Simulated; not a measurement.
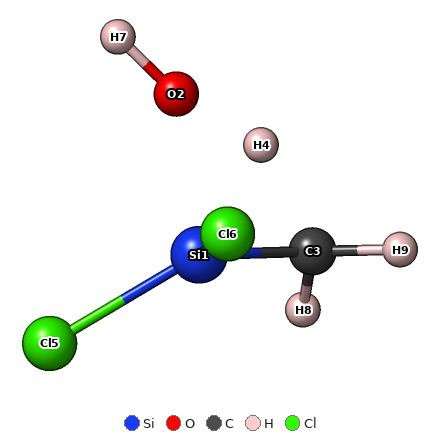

The system is the reacting system CH₄Cl₂OSi (fragments CH₄Cl₂OSi where the first distance is long, CH₂Cl₂Si + H₂O where the second is long); the picture shows the reference structure. Coordinates scanned: (1) distance O2–H4 (bond that forms); (2) distance Si1–O2 (bond that breaks). Relaxed at each point: all other coordinates. The scan uses an 8 × 8 grid. Points are written as (first, second). Energies: kJ/mol, counted from the lowest grid point. Energies and slopes of some neighbouring points disagree (a jump in structure or state, or too coarse a mesh). The reference is spin-restricted, so regions where a bond is pulled apart into radicals lie too high. The calculation used RKS B3LYP-D4/def2-SVP.

Its coordinates:

```xyz
9

Si   -0.7613    0.2317    0.2239
O     1.2009    0.7382    0.6001
C     0.1062   -0.9686   -0.8081
H     1.1487   -0.2445   -0.2379
Cl   -1.6815    1.8983   -0.5439
Cl   -1.6185   -0.2578    2.0230
H     1.5773    1.4603    1.1287
H    -0.0064   -0.8402   -1.8923
H     0.0347   -2.0175   -0.4933
```

Range: distance O2–H4 (bond that forms) from 0.873 to 2.673 Å; distance Si1–O2 (bond that breaks) from 1.593 to 3.093 Å.

Predict the map.

The lowest grid point is at (2.673 Å, 1.593 Å). It lies at the edge of the scanned range, so the true minimum may lie outside. The highest grid point, (1.767 Å, 3.093 Å), lies 502 kJ/mol above the lowest.

```
second ↓, first →  0.873  1.031  1.249  1.497  1.767  2.055  2.358  2.673
            3.093    359    339    420    490    502    495    489    485
            2.830    352    332    410    455    451    435    425    418
            2.578    346    325    393    407    377    357    345    338
            2.338    341    319    362    332    292    267    253    245
            2.113    340    313    320    252    202    172    155    147
            1.906    349    314    267    180    121     85     66     58
            1.725    382    335    243    141     73     32     11      2
            1.593    448    383    268    153     78     33      9      0
```

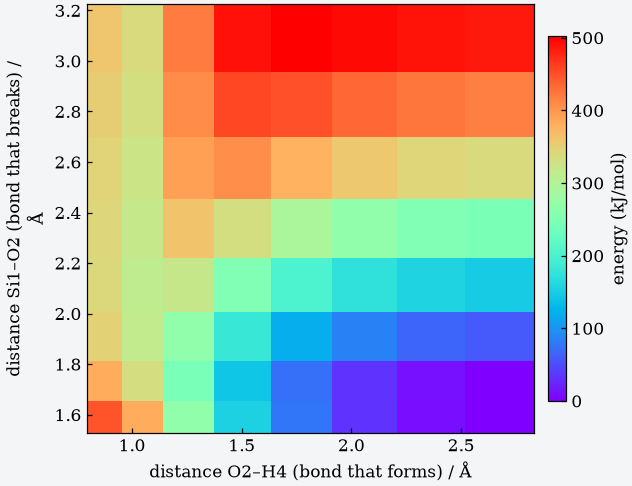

The picture shows one coloured cell a grid point.

Each point was launched as `dft run input.yaml --threads 1 --pin off --max-ram 2560MiB --backend cpu --events-out ev --progress --plain --runs-dir out`. The whole map (64 points run) took 29 min on 1 thread of Arm Neoverse V2 (shared host).
